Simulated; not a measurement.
# Run report: SiNH2O2 (charge +1), single-point calculation

System: SiNH2O2, charge +1, SMILES N#[O+].O=[SiH2].
Method: RPA (PBE)/cc-pVTZ, RKS.

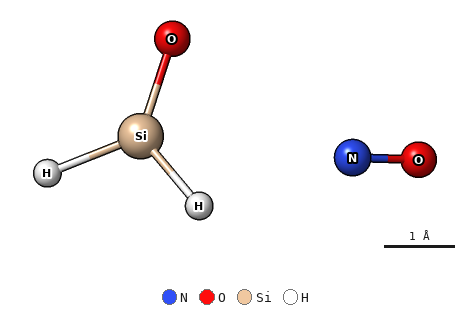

The structure as given in the input (ball-and-stick view, seen at a tilt).

### The input
```yaml
crystal:
  periodic: [false, false, false]
  atoms:
    - {symbol: N, position_ang: [0.000000, 0.000000, -0.531610]}
    - {symbol: O, position_ang: [0.000000, 0.000000, 0.531610]}
    - {symbol: O, position_ang: [1.228080, -1.509280, -2.972060]}
    - {symbol: Si, position_ang: [-0.086970, -0.961170, -3.489500]}
    - {symbol: H, position_ang: [-0.906830, -1.619150, -4.539040]}
    - {symbol: H, position_ang: [-0.710190, 0.298330, -3.007620]}
basis:
  gaussian: {orbitals: cc-pVTZ}
total_charge: 1
magnetization: {spin_polarized: false}
hamiltonian: {xc: {name: PBE}}
correlation: {method: rpa, frozen_orbitals: {H: 0, "N": 1, O: 1, Si: 5}}
```

Run as:
```bash
dft run molecule.yaml --threads 1 --pin off --max-ram 2610MiB --events-out events.jsonl --progress --plain --runs-dir runs
```

### The program's output
```
Functional definition: PBE
  name "PBE"
  parameter kappa = 0.804
  parameter beta = 0.06672455060314922
  exchange = pbe_x(kappa = kappa, mu = beta*pi^2/3)
  correlation = pbe_c(beta = beta)
908 factors; integrals over basis functions are off by at most 1.4e-3 eV
mean field evaluation 1: about -13455.8725 eV, gradient 1.0e2 eV
mean field evaluation 2: about -13455.8603 eV, gradient 1.0e2 eV
mean field evaluation 4: about -13463.0452 eV, gradient 7.1e1 eV
mean field evaluation 8: about -13468.3906 eV, gradient 6.1e1 eV
mean field evaluation 16: about -13475.2451 eV, gradient 8.5e-4 eV
mean field evaluation 32: about -13474.8462 eV, gradient 1.2e1 eV
mean field evaluation 64: about -13472.0659 eV, gradient 1.9e1 eV
mean field evaluation 96: about -13387.1705 eV, gradient 1.2e2 eV
mean field -13475.24505484 eV, -495.2061219162 hartree, gradient 3.2e-6 eV, S^2 0.000000; 6 other end points of the search recorded, 0 dependent functions left out; unrestricted orbitals would lower it
unrestricted determinant -13441.02607553 eV, -493.9485976212 hartree, S^2 0.0000
8 core orbitals not correlated: weight in the atoms' cores, before any rotation towards them, 1.000 or more for the frozen orbitals, at most 0.000 for the correlated occupied ones
reference -13438.47437068 eV, -493.8548241973 hartree; 11, 11 occupied and 133, 133 virtual orbitals, 908 factors
Total energy: -13472.40404151 eV, -495.1017166019 hartree
```

### Key numbers

| quantity | value |
| --- | --- |
| outcome | converged |
| total energy | −495.101717 hartree |
| SCF energy | −495.206123 hartree |
| correlation energy | −1.246892 hartree |
| basis functions | 152 |
| SCF solution under orbital rotations | stable within restricted orbitals |
| hardware | 1 thread of Intel Xeon @ 2.70GHz, 189 GiB of memory available, shared host |
| wall time | 17 s |
| peak memory | 0.29 GiB |
